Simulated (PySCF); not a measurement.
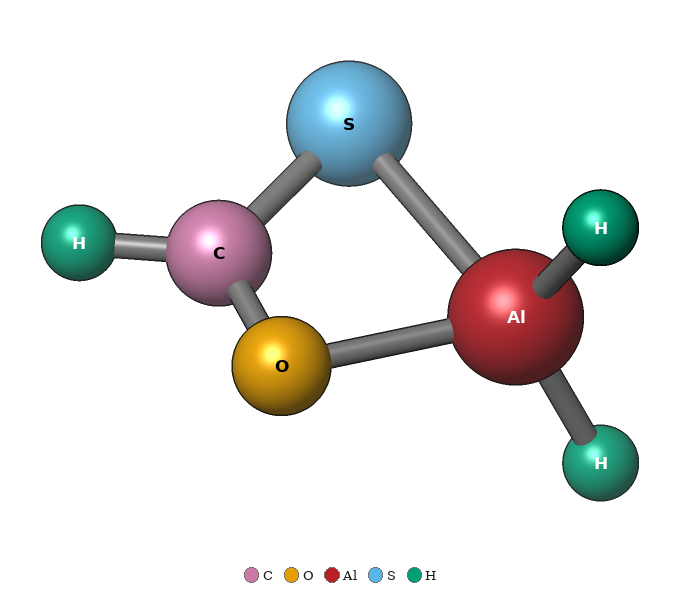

The geometry was computed by an optimisation with PBE0-D4/def2-TZVP. No frequency run is at hand to confirm it as a minimum. Level of theory: RKS PBE0-D4/def2-TZVPP, density fitting (PySCF 2.14.0).

> Estimate the dispersion correction.

−13.0 kJ/mol.

Cost: the PBE0-D4/def2-TZVPP run behind this (7 atoms in its input) took 9.6 s of wall time on 2 threads of AMD EPYC 7B13. The host was shared with other jobs.
